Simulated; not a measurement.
# H2Pb (model cell, started as rutile): phonon inputs changed

Which inputs matter for the phonons of H2Pb (model cell, started as rutile), and which break the run?

Main program and level: unnamed code; DFT PBEsol, scalar-relativistic, plane waves, PAW.

The structure was built from a prototype and need not be the compound's stable phase.

## 1. The starting structure

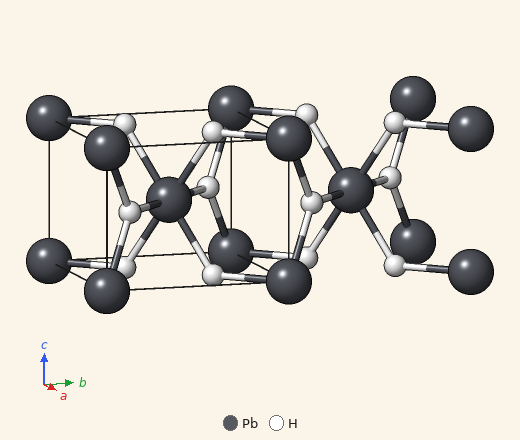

Start, viewed slightly off an axis; lead dark grey, hydrogen white. 1×2×1 cells are drawn. Some periodic images of atoms are drawn too.

Structure file:

```cif
data_structure
_symmetry_space_group_name_H-M 'P 1'
_symmetry_Int_Tables_number 1
_cell_length_a 4.9543
_cell_length_b 4.9543
_cell_length_c 3.7594
_cell_angle_alpha 90.000
_cell_angle_beta 90.000
_cell_angle_gamma 90.000
_cell_volume 92.28
loop_
_atom_site_label
_atom_site_type_symbol
_atom_site_fract_x
_atom_site_fract_y
_atom_site_fract_z
_atom_site_occupancy
Pb1 Pb 0.00000 0.00000 0.00000 1
Pb2 Pb 0.50000 0.50000 0.50000 1
H3 H 0.31533 0.31533 0.00000 1
H4 H 0.68467 0.68467 0.00000 1
H5 H 0.81533 0.18467 0.50000 1
H6 H 0.18467 0.81533 0.50000 1
```

## 2. Response at finite wavevector

The cell comes from relaxations at this level that are not shown. Stability and thermal properties need the whole zone. Linear response on a 2×2×2 q mesh gives force constants as far as a supercell of that size would.

input.yaml

```yaml
crystal:
  lattice:
    - [4.9543492694, 0.0, 0.0]
    - [0.0, 4.9543492694, 0.0]
    - [0.0, 0.0, 3.7593839155]
  atoms:
    - { symbol: Pb, position: [0.0, 0.0, 0.0] }
    - { symbol: Pb, position: [0.5, 0.5, 0.5] }
    - { symbol: H, position: [0.3153257571, 0.3153257571, 0.0] }
    - { symbol: H, position: [0.6846742429, 0.6846742429, 0.0] }
    - { symbol: H, position: [0.8153257571, 0.1846742429, 0.5] }
    - { symbol: H, position: [0.1846742429, 0.8153257571, 0.5] }
kpoints:
  mp_grid: { grid: [6, 6, 8] }
hamiltonian:
  xc: pbesol
scf:
  occupations: { method: methfessel_paxton, width: 0.15 }
output:
  eigenvalues: true
phonons:
  method: dfpt
  qmesh: [2, 2, 2]
  temperatures: { t_max: 1000, t_step: 50 }
  qpath:
    path:
      - [[0.0, 0.0, 0.0], [0.0, 0.5, 0.0], [0.5, 0.5, 0.0], [0.0, 0.0, 0.0], [0.0, 0.0, 0.5], [0.0, 0.5, 0.5], [0.5, 0.5, 0.5], [0.0, 0.0, 0.5]]
      - [[0.0, 0.5, 0.0], [0.0, 0.5, 0.5]]
      - [[0.5, 0.5, 0.0], [0.5, 0.5, 0.5]]
    npoints: 10
```

Run with:

```sh
$ dft run input.yaml --threads 8 --pin off --max-ram 14336MiB --backend cpu --events-out ev --progress --plain --runs-dir out
```

Numbers of over 12 decimals in the logs are rounded to 6 here.

What it wrote:

```text
Warning: phonons: the dynamical matrix that this run interpolates holds no multipole term above the dipole-dipole one, and a site of this crystal is no centre of inversion, so its interpolated transverse optical and acoustic branches and sound speeds can stay off near Gamma, and the density of states and the thermodynamics with them. What a run solves at a wave vector of phonons.qpoints, Gamma apart, where the deck admits one, is free of this, and under fd what a larger phonons.supercell samples
Engine: dft, aarch64-unknown-linux-gnu
Pseudopotentials: kind: paw
Pseudopotential: Pb, paw, valence charge 14, recommended cutoff 420 eV (normal), Pb.paw
Pseudopotential: H, paw, valence charge 1, recommended cutoff 420 eV (normal), H.paw
Functional definition: PBEsol
  exchange = pbesol_x
  correlation = pbesol_c
Crystal: 6 atoms, lattice volume = 92.276 Å³
Basis set: ecut = 420 eV, 1833 PW (Γ), exchange–correlation on 72×72×60 points (8 copies of the dense FFT grid, shifted against one another)
Bands: 22, of which v1, the nominal top of the filled ones, is band 16 counted from 1 (15 counted from 0)
Symmetry: 16 space group operations
k-points: 50 of 288
Non-local potential: Pb, projectors of the file, l = 0: 2, l = 1: 2, l = 2: 2, l = 3: 2
Non-local potential: H, projectors of the file, l = 0: 2, l = 1: 1
PAW form: soft (Blöchl's): semilocal exchange-correlation on the pseudo side does not see the compensation charge
PAW frozen core: Pb, regenerated for the run's functional, and the local potential with it (the file was generated under x = pbe(κ = 0.804, μ = 0.219515), c = pbe(β = 0.066725))
PAW one-centre angular grid: Pb, 590 points (default); XC on 64 Gauss nodes
PAW one-centre angular grid: H, 110 points (default); XC on 64 Gauss nodes
Initial density: superposition of atomic densities (neutral atoms: chi_scale 0, normalization atom), corrected by the library's trained network
Initial wavefunctions: pseudopotential atomic-orbital guess
Functional: x = pbesol(κ = 0.804, μ = 0.123457), c = pbesol(β = 0.046)
SCF iter   1: F=—  HF=-23569.821357 eV  |F-HF|=—  |Δ(HF+E_count)|=         —  Δρ=9.73e-3  dr2=7.98e-2  ethr=1.77e-3  ⟨swp⟩=6.2  Hψ=5324  notcnv=0
preconditioner: auto → Resta (q_TF=auto, 2.287 Å⁻¹)  ε∞=2.9  [insulator: Δε(μ)=0.153 eV  Ē_g=16.065 eV  σ=0.150 eV  W_gap=0.61  n_scr=18 (ndim 8)  ℏωp=21.9 eV  f_vac=0.001  D(μ)=1.38/eV (n_scr^D=4)  ε∞_Penn≈2.9]
SCF iter   2: F=—  HF=-23569.796481 eV  |F-HF|=—  |Δ(HF+E_count)|=   2.49e-2  S|Δr|=    0.00e0  Δρ=3.67e-3  dr2=1.21e-2  ethr=2.49e-4  ⟨swp⟩=1.1  Hψ=1508  notcnv=0  defer=2
SCF iter   3: F=—  HF=-23569.792600 eV  |F-HF|=—  |Δ(HF+E_count)|=   3.88e-3  S|Δr|=    0.00e0  Δρ=3.38e-4  dr2=1.00e-4  ethr=3.77e-5  ⟨swp⟩=2.0  Hψ=1247  notcnv=0  defer=2
SCF iter   4: F=—  HF=-23569.792640 eV  |F-HF|=—  |Δ(HF+E_count)|=   4.01e-5  S|Δr|=    0.00e0  Δρ=1.59e-4  dr2=2.05e-5  ethr=3.12e-7  ⟨swp⟩=2.1  Hψ=1435  notcnv=0  defer=2
SCF iter   5: F=—  HF=-23569.792654 eV  |F-HF|=—  |Δ(HF+E_count)|=   1.45e-5  S|Δr|=    0.00e0  Δρ=3.09e-5  dr2=7.81e-7  ethr=6.40e-8  ⟨swp⟩=2.0  Hψ=1333  notcnv=0  defer=2
SCF iter   6: F=—  HF=-23569.792653 eV  |F-HF|=—  |Δ(HF+E_count)|=   8.64e-7  S|Δr|=    0.00e0  Δρ=6.09e-6  dr2=3.82e-8  ethr=2.44e-9  ⟨swp⟩=2.0  Hψ=1848  notcnv=0  defer=2
SCF iter   7: F=—  HF=-23569.792653 eV  |F-HF|=—  |Δ(HF+E_count)|=   2.31e-8  S|Δr|=    0.00e0  Δρ=2.22e-6  dr2=3.41e-9  ethr=1.19e-10  ⟨swp⟩=3.0  Hψ=1868  notcnv=0  defer=2
SCF iter   8: F=—  HF=-23569.792653 eV  |F-HF|=—  |Δ(HF+E_count)|=  8.55e-10  S|Δr|=    0.00e0  Δρ=2.85e-7  dr2=7.41e-11  ethr=1.06e-11  ⟨swp⟩=2.0  Hψ=1782  notcnv=0  defer=2
SCF iter   9: F=-23569.792653 eV  HF=-23569.792653 eV  |F-HF|=3.64e-12  |Δ(HF+E_count)|=  2.91e-11  S|Δr|=    0.00e0  Δρ=4.15e-8  dr2=1.02e-12  ethr=1.00e-12  ⟨swp⟩=10.3  Hψ=6321  notcnv=0
SCF 1 converged in 9 iterations: F = -23569.792653 eV  dr2 = 1.02e-12
  greatest PAW one-centre occupation: 0.980 electrons in one spin orbital (limit 2), on the Pb atom at site 1 (counted from 0), in its partial waves of l = 2
Initial density: read from a saved state, or passed on in memory by an earlier SCF of this step, an earlier step, the calling program or the single point that the run made first
iter 1 solved again at ethr=4.16e-7 eV; its pass at ethr=3.10e-3 eV (dr2=1.33e-4 eV) is discarded
SCF iter   1: F=—  HF=-23569.792656 eV  |F-HF|=—  |Δ(HF+E_count)|=         —  Δρ=1.41e-6  dr2=1.03e-9  ethr=4.16e-7  ⟨swp⟩=3.5  Hψ=8425  notcnv=0
eigensolver tolerance schedule: the retry pair's looser diagonalisation over-reported the residual by 129855.56 of it (diagonalisation noise at an unbounded share of the residual, at the tolerance the schedule requests for it); recorded, not acted on — ethr = c·dr2/N_el stays at c = 1.0e-1
preconditioner: auto → Kerker (q_TF=auto, 2.287 Å⁻¹)  [metal: Δε(μ)=0.039 eV  Ē_g=16.042 eV  σ=0.150 eV  W_gap=0.22  n_scr=18 (ndim 8)  ℏωp=21.9 eV  f_vac=0.000  D(μ)=1.39/eV (n_scr^D=4)]
SCF iter   2: F=—  HF=-23569.792653 eV  |F-HF|=—  |Δ(HF+E_count)|=   2.82e-6  S|Δr|=    0.00e0  Δρ=7.53e-7  dr2=3.05e-10  ethr=3.20e-12  ⟨swp⟩=3.7  Hψ=2627  notcnv=0
SCF iter   3: F=—  HF=-23569.792653 eV  |F-HF|=—  |Δ(HF+E_count)|=  9.09e-11  S|Δr|=    0.00e0  Δρ=4.77e-7  dr2=1.20e-10  ethr=1.00e-12  ⟨swp⟩=1.0  Hψ=1125  notcnv=0
SCF iter   4: F=—  HF=-23569.792653 eV  |F-HF|=—  |Δ(HF+E_count)|=  3.64e-11  S|Δr|=    0.00e0  Δρ=2.29e-7  dr2=2.67e-11  ethr=1.00e-12  ⟨swp⟩=1.0  Hψ=1100  notcnv=0
SCF iter   5: F=—  HF=-23569.792653 eV  |F-HF|=—  |Δ(HF+E_count)|=  1.09e-11  S|Δr|=    0.00e0  Δρ=1.70e-7  dr2=1.48e-11  ethr=1.00e-12  ⟨swp⟩=3.1  Hψ=3051  notcnv=0
SCF iter   6: F=-23569.792653 eV  HF=-23569.792653 eV  |F-HF|=3.64e-12  |Δ(HF+E_count)|=    0.00e0  S|Δr|=    0.00e0  Δρ=6.94e-8  dr2=2.48e-12  ethr=1.00e-12  ⟨swp⟩=2.0  Hψ=2099  notcnv=0
SCF 2 converged in 6 iterations: F = -23569.792653 eV  dr2 = 2.48e-12
phonons: the bands overlap, so this run is a metal and interpolates without the dipole-dipole term. If the crystal is really an insulator or semiconductor, its LO-TO splitting is missing
NSCF: frozen V_eff on 50 k-points
NSCF: frozen V_eff on 100 k-points
DFPT response loops at q = (0, 0, 0) (fractional): preconditioner auto → Kerker (q_TF=auto, 2.287 Å⁻¹) (partly filled bands, converged f_vac=0.000); β = 1.00, the filter's whole step (`scf.mixing.beta` (0.50) is not read by the response loops under this deck's `scf.mixing.preconditioner`; to damp them name `kerker` or `kerker_dos`, under which they read `scf.mixing.beta`, and type it under 1.00, their step now; both keys bind the ground state too); Broyden in place of MSR1
NSCF: frozen V_eff on 200 k-points
DFPT response loops at q = (0, 0, -0.5) (fractional): mixed as the last ones told, above
NSCF: frozen V_eff on 200 k-points
DFPT response loops at q = (0, -0.5, 0) (fractional): mixed as the last ones told, above
NSCF: frozen V_eff on 200 k-points
DFPT response loops at q = (0, -0.5, -0.5) (fractional): mixed as the last ones told, above
NSCF: frozen V_eff on 200 k-points
DFPT response loops at q = (-0.5, -0.5, 0) (fractional): mixed as the last ones told, above
NSCF: frozen V_eff on 200 k-points
DFPT response loops at q = (-0.5, -0.5, -0.5) (fractional): mixed as the last ones told, above
SCF converged after 9 iterations
Stability not checked: this state was not tested for a lower state beside it, because cold or Methfessel-Paxton smearing, or corrected tetrahedra, fill the levels in a way that the test cannot read (fill_not_monotonic; see scf.lower_state_search)
Free energy (F): -23569.792653 eV
Harris-Foulkes:  -23569.792653 eV  (|F-HF|=3.64e-12)
Internal energy: -23569.790624 eV  (E = F + TS)
E sigma→0 (E₀):  -23569.792146 eV
Entropy (-TS):   -0.002030 eV (-0.338 meV/atom)
Fermi energy:    6.982508 eV
--- Per-component energies (eV) ---
  E_band       = -187.082317
  E_kinetic    = 626.788916
  E_local      = -2523.985347  (includes V_loc(G=0)·N_el)
  E_nonlocal   = 709.029321
  E_hartree    = 990.124429
  E_xc         = -471.770202
  E_vxc        = -309.275908  (∫ρ·V_xc dr)
  E_paw        = -20511.302160  (= ΣΔE_a)
  E_vpaw       = -669.884279  (= ΣTr[D̂ρ^β])
  E_aug_tail   = -0.003908  (compensation charges beyond the density's cutoff)
  E_ewald      = -2388.795905
  E_core_change = 0.124233  (= ΣΔE_core)
  E_smearing   = -0.002030  (= −TS)
  E_closure    = -0.000000  (closes the sum)
  Σ components = -23569.792653   (vs F -23569.792653, Δ=0.00e0)
--- Band table (eV; the first three rows and the last of 50) ---
  k-point 0: bands = [... 12 lower, 1.9760, 1.9760, 5.3964, 8.3554, 9.3089, 9.5230, 9.5230, 9.8669, ... 2 higher]
  k-point 1: bands = [... 12 lower, 2.1435, 2.1435, 4.3050, 8.3350, 9.1445, 9.4546, 9.6363, 9.6363, ... 2 higher]
  k-point 2: bands = [... 12 lower, 2.6048, 2.6048, 2.6769, 6.1406, 9.3430, 9.3430, 9.8934, 10.1240, ... 2 higher]
  k-point 49: bands = [... 12 lower, 1.8331, 1.8331, 2.7900, 2.7900, 6.1066, 6.1066, 12.3770, 12.3770, ... 2 higher]
--- Phonons (Γ-DFPT): 4 representative perturbations + reference (Σ response iterations 13) ---
  ASR residual: 1.735e-5 → 0.000e0 eV/Å²; symmetrization residual: 6.101e-7 eV/Å²
  ASR residual per site (eV/Å²): 1.73e-5 1.73e-5 3.84e-6 3.84e-6 3.84e-6 3.84e-6
  Γ frequencies (cm⁻¹): -431.21 -215.45 0.00 0.00 0.00 53.03 78.76 78.76 156.36 346.58 346.58 431.32 431.32 526.29 718.42 718.42 959.12 1068.84
--- Phonons (arbitrary-q DFPT): 6 irreducible q on the 2×2×2 mesh ---
  q = [0.0000, 0.0000, 0.0000] (star 1, of the zone-centre solve; hermiticity 3.39e-7, symmetrization 2.98e-12): -431.21 -215.45 0.00 0.00 0.00 53.03 78.76 78.76 156.36 346.58 346.58 431.32 431.32 526.29 718.42 718.42 959.12 1068.84
  q = [0.0000, 0.0000, -0.5000] (star 1, 4 solved perturbations in 330 linear systems a pass and spin channel, the states on 100 of 288 k-point pairs; hermiticity 1.95e-7, symmetrization 2.55e-12): -773.33 -773.33 -193.82 -193.82 56.69 56.69 59.67 59.67 103.67 103.67 400.17 400.17 661.04 661.04 677.78 677.78 929.67 929.67
  q = [0.0000, -0.5000, 0.0000] (star 2, 6 solved perturbations on 100 of 288 k-point pairs; hermiticity 3.19e-7, symmetrization 2.97e-13): -209.94 -209.94 37.57 37.57 49.53 49.53 60.50 60.50 253.07 253.07 463.20 463.20 733.15 733.15 752.66 752.66 899.66 899.66
  q = [0.0000, -0.5000, -0.5000] (star 2, 6 solved perturbations on 100 of 288 k-point pairs; hermiticity 2.89e-7, symmetrization 2.04e-13): -611.23 -611.23 42.62 42.62 58.31 58.31 98.54 98.54 274.12 274.12 288.80 288.80 589.09 589.09 679.74 679.74 973.67 973.67
  q = [-0.5000, -0.5000, 0.0000] (star 1, 4 solved perturbations in 330 linear systems a pass and spin channel, the states on 100 of 288 k-point pairs; hermiticity 2.38e-7, symmetrization 1.73e-12): -309.08 -309.08 11.17 11.17 34.27 34.27 55.07 55.07 303.89 303.89 376.17 376.17 476.62 476.62 730.49 730.49 998.42 998.42
  q = [-0.5000, -0.5000, -0.5000] (star 1, 4 solved perturbations in 330 linear systems a pass and spin channel, the states on 100 of 288 k-point pairs; hermiticity 1.90e-7, symmetrization 1.04e-12): -675.04 -675.04 42.96 42.96 64.28 64.28 99.20 99.20 346.02 346.02 395.30 395.30 650.29 650.29 664.80 664.80 938.74 938.74
  sum rule: each row above includes the acoustic sum rule's correction from the zone centre's row sums; it moved no ω² by more than (1.02 cm⁻¹)²
  mesh force constants: q→R imaginary residual 2.38e-17; ASR residual 1.735e-5 → 0.000e0 eV/Å²; symmetrization residual 1.776e-15 eV/Å²
  interpolated dispersion: 93 rows × 18 modes
  density of states and harmonic sums: on the 14×14×16 q-mesh, interpolated from the force constants of a 2×2×2 supercell (no non-analytic term)
  largest difference from the sums on the solved wave vectors: F 1.89e-1 eV, S 2.69e-4 and C_V 9.56e-5 eV/K
  zero-point energy: 0.376710 eV/cell   skipped modes (ω ≤ 0): 571, of them read as no rigid motion or as one in doubt: 568 (1.663e0 modes/cell left out, lowest -773.33 cm⁻¹)   left out of the sums: 9.24e-2 of the cell's modes: C_V's classical limit lies that fraction below 3 k_B per atom; for a crystal, a wire or a layer, F and S can be off by more, and a phonons.interpolated_qmesh denser along its periods is the remedy for the sampling
```

The job ended after 83 s (8 threads of Arm Neoverse V1, shared host; peak memory 0.93 GiB).

Reading the cycles: dr2 is the Hartree energy of the density residual (eV), the measure of convergence; HF is the Harris–Foulkes estimate of the energy, which meets the free energy F at convergence.

Numbers from this step:

```
volume per atom                                         : 15.38 Å³
gap on the k-mesh                                       : 0 eV
sum-rule residual before enforcement                    : 1.73e-5 eV/Å²
lowest frequency on the path                            : -773.3 cm⁻¹
point group                                             : 4/mmm
highest frequency on the path or at a solved wavevector : 1069 cm⁻¹
highest optical mode at the zone centre (no LO-TO term) : 1069 cm⁻¹
lowest optical zone-centre mode                         : -431.2 cm⁻¹
lowest mode on the q mesh (acoustic modes at Γ apart)   : -773.3 cm⁻¹
```

Frequencies (cm⁻¹) solved at each irreducible wavevector; negative means imaginary. Frequencies by wavevector, by row:

| q in reciprocal lattice units | star | mode 1 | mode 2 | mode 3 | mode 4 | mode 16 | mode 17 | mode 18 |
| --- | --- | --- | --- | --- | --- | --- | --- | --- |
| 0 0 0 | 1 | -431.2 | -215.4 | 0 | 0 | 718.4 | 959.1 | 1069 |
| 0 0 -0.5 | 1 | -773.3 | -773.3 | -193.8 | -193.8 | 677.8 | 929.7 | 929.7 |
| 0 -0.5 0 | 2 | -209.9 | -209.9 | 37.6 | 37.6 | 752.7 | 899.7 | 899.7 |
| 0 -0.5 -0.5 | 2 | -611.2 | -611.2 | 42.6 | 42.6 | 679.7 | 973.7 | 973.7 |
| -0.5 -0.5 0 | 1 | -309.1 | -309.1 | 11.2 | 11.2 | 730.5 | 998.4 | 998.4 |
| -0.5 -0.5 -0.5 | 1 | -675 | -675 | 43 | 43 | 664.8 | 938.7 | 938.7 |

Symmetry leaves 6 wavevectors to solve. The lowest mode among them, the acoustic zeros apart, lies at q = (0, 0, -0.5) and is imaginary, 773.3i cm⁻¹, so the energy falls along it.

## 3. Test: Methfessel-Paxton smearing 0.05 eV

The change under test: Methfessel-Paxton smearing 0.05 eV. Smearing changes how the states near the Fermi level or the gap screen a displacement.

Changes to input.yaml since step 2:

```diff
@@ -17,3 +17,3 @@
 scf:
-  occupations: { method: methfessel_paxton, width: 0.15 }
+  occupations: { method: methfessel_paxton, width: 0.05 }
 output:
```

What it wrote:

```text
[...]
Crystal: 6 atoms, lattice volume = 92.276 Å³
Basis set: ecut = 420 eV, 1833 PW (Γ), exchange–correlation on 72×72×60 points (8 copies of the dense FFT grid, shifted against one another)
Bands: 22, of which v1, the nominal top of the filled ones, is band 16 counted from 1 (15 counted from 0)
Symmetry: 16 space group operations
k-points: 50 of 288
[...]
SCF iter   1: F=—  HF=-23569.819545 eV  |F-HF|=—  |Δ(HF+E_count)|=         —  Δρ=9.78e-3  dr2=8.08e-2  ethr=1.77e-3  ⟨swp⟩=6.6  Hψ=5478  notcnv=0
[...]
SCF iter  10: F=-23569.791462 eV  HF=-23569.791462 eV  |F-HF|=1.09e-11  |Δ(HF+E_count)|=  3.64e-12  S|Δr|=    0.00e0  Δρ=5.81e-8  dr2=2.48e-12  ethr=1.00e-12  ⟨swp⟩=9.3  Hψ=6759  notcnv=0
SCF 1 converged in 10 iterations: F = -23569.791462 eV  dr2 = 2.48e-12
[...]
SCF iter   5: F=-23569.791462 eV  HF=-23569.791462 eV  |F-HF|=1.09e-11  |Δ(HF+E_count)|=  3.64e-12  S|Δr|=    0.00e0  Δρ=9.49e-8  dr2=4.70e-12  ethr=1.00e-12  ⟨swp⟩=3.1  Hψ=3046  notcnv=0
SCF 2 converged in 5 iterations: F = -23569.791462 eV  dr2 = 4.70e-12
[...]
NSCF: frozen V_eff on 50 k-points
[...]
SCF converged after 10 iterations
[...]
Free energy (F): -23569.791462 eV
[...]
Internal energy: -23569.791056 eV  (E = F + TS)
E sigma→0 (E₀):  -23569.791360 eV
Entropy (-TS):   -0.000406 eV (-0.068 meV/atom)
Fermi energy:    7.005643 eV
[...]
--- Band table (eV; the first three rows and the last of 50) ---
  k-point 0: bands = [... 12 lower, 1.9802, 1.9802, 5.4023, 8.3582, 9.3101, 9.5254, 9.5254, 9.8716, ... 2 higher]
  k-point 1: bands = [... 12 lower, 2.1478, 2.1478, 4.3102, 8.3394, 9.1481, 9.4558, 9.6384, 9.6384, ... 2 higher]
  k-point 2: bands = [... 12 lower, 2.6093, 2.6093, 2.6819, 6.1450, 9.3444, 9.3444, 9.8946, 10.1281, ... 2 higher]
  k-point 49: bands = [... 12 lower, 1.8377, 1.8377, 2.7946, 2.7946, 6.1077, 6.1077, 12.3811, 12.3811, ... 2 higher]
[...]
ASR residual: 5.238e-5 → 0.000e0 eV/Å²; symmetrization residual: 7.783e-7 eV/Å²
  ASR residual per site (eV/Å²): 5.24e-5 5.24e-5 4.67e-6 4.67e-6 4.67e-6 4.67e-6
[...]
--- Phonons (arbitrary-q DFPT): 6 irreducible q on the 2×2×2 mesh ---
[...]
interpolated dispersion: 93 rows × 18 modes
[...]
```

The job ended after 85 s (8 threads; peak memory 0.92 GiB; 11 min of CPU time).

This step gave:

| Quantity | Value |
| --- | --- |
| sum-rule residual before enforcement | 5.24e-5 eV/Å² |
| lowest frequency on the path | -686.3 cm⁻¹ |
| lowest optical zone-centre mode | -436.9 cm⁻¹ |
| lowest mode on the q mesh (acoustic modes at Γ apart) | -686.3 cm⁻¹ |

Frequencies (cm⁻¹) solved at each irreducible wavevector; negative means imaginary. Frequencies by wavevector, by row:

| q in reciprocal lattice units | star | mode 1 | mode 2 | mode 3 | mode 4 | mode 16 | mode 17 | mode 18 |
| --- | --- | --- | --- | --- | --- | --- | --- | --- |
| 0 0 0 | 1 | -436.9 | -296.7 | 0 | 0 | 659.7 | 954.6 | 1069 |
| 0 0 -0.5 | 1 | -686.3 | -686.3 | -246.6 | -246.6 | 686.1 | 935.1 | 935.1 |
| 0 -0.5 0 | 2 | -230.6 | -230.6 | 37.7 | 37.7 | 758.3 | 904.7 | 904.7 |
| 0 -0.5 -0.5 | 2 | -545.2 | -545.2 | 43.2 | 43.2 | 703.6 | 976.2 | 976.2 |
| -0.5 -0.5 0 | 1 | -324.3 | -324.3 | -116 | -116 | 738.4 | 994.6 | 994.6 |
| -0.5 -0.5 -0.5 | 1 | -540.1 | -540.1 | 43.7 | 43.7 | 675.6 | 944.2 | 944.2 |

Patterns of degenerate modes are one choice out of their space. The modes at Γ (shares of kinetic energy by element, %) (negative means imaginary):

| mode | frequency (cm⁻¹) | symmetry | Pb % | H % |
| --- | --- | --- | --- | --- |
| 1 | -436.9 | B1u | 1 | 99 |
| 2 | -296.7 | A2u | 1 | 99 |
| 3 | 0.0 | acoustic | 99 | 1 |
| 4 | 0.0 | acoustic | 99 | 1 |
| 5 | 0.0 | acoustic | 99 | 1 |
| 6 | 53.6 | B1u | 99 | 1 |
| 7 | 79.2 | Eu | 99 | 1 |
| 8 | 79.2 | Eu | 99 | 1 |
| 9 | 142.7 | B1g | 0 | 100 |
| 10 | 345.2 | Eu | 2 | 98 |
| 11 | 345.2 | Eu | 2 | 98 |
| 12 | 433.4 | Eu | 1 | 99 |
| 13 | 433.4 | Eu | 1 | 99 |
| 14 | 578.6 | A2g | 0 | 100 |
| 15 | 659.7 | Eg | 0 | 100 |
| 16 | 659.7 | Eg | 0 | 100 |
| 17 | 954.6 | B2g | 0 | 100 |
| 18 | 1068.8 | A1g | 0 | 100 |

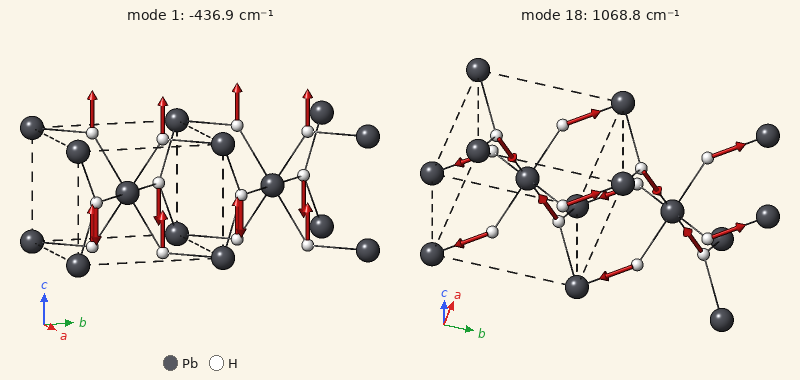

Displacement patterns of modes 1 and 18 at Γ; arrows are exaggerated. 1×2×1 cells are drawn. Some periodic images of atoms are drawn too.

With Methfessel-Paxton smearing 0.05 eV the modes on the same q mesh, paired by rank, move by up to 152.7 cm⁻¹.

(Continued in part 2 of 2.)

[Logs are printed without paths, hosts, clocks, repeated set-up lines and the standing remarks that a program may print on its own settings, such as how far it seeks lower states.]

[Hosts, paths, dates, database ids (printed as entryN), source tags and the programs' standing remarks are cut or masked in the printed files.]
